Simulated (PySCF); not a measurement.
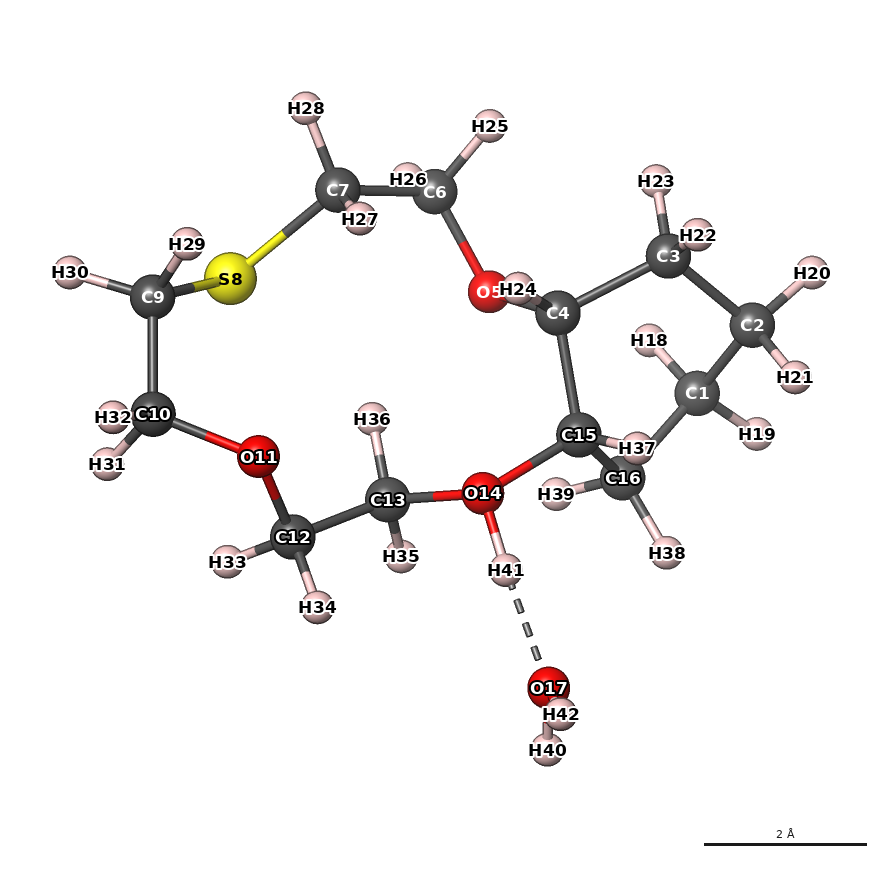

Broken lines mark hydrogen bonds. Charge +1, singlet. The computed structure is the end point of a GFN2-xTB optimisation. No frequency run is at hand to confirm it as a minimum.

Tabulate the hydrogen bonds (donors O, N, F, S, Cl) with their geometry.

```csv
D–H···A,D–H (Å),H···A (Å),angle (°),kind
O14–H41···O17,1.02,1.58,176,intermolecular
```

Timing: the calculation behind this (42 atoms in its input) took 1.7 min of wall time on one thread of Arm Neoverse V1, with a peak memory of 0.65 GiB. The host was shared with other jobs, which can slow a run.
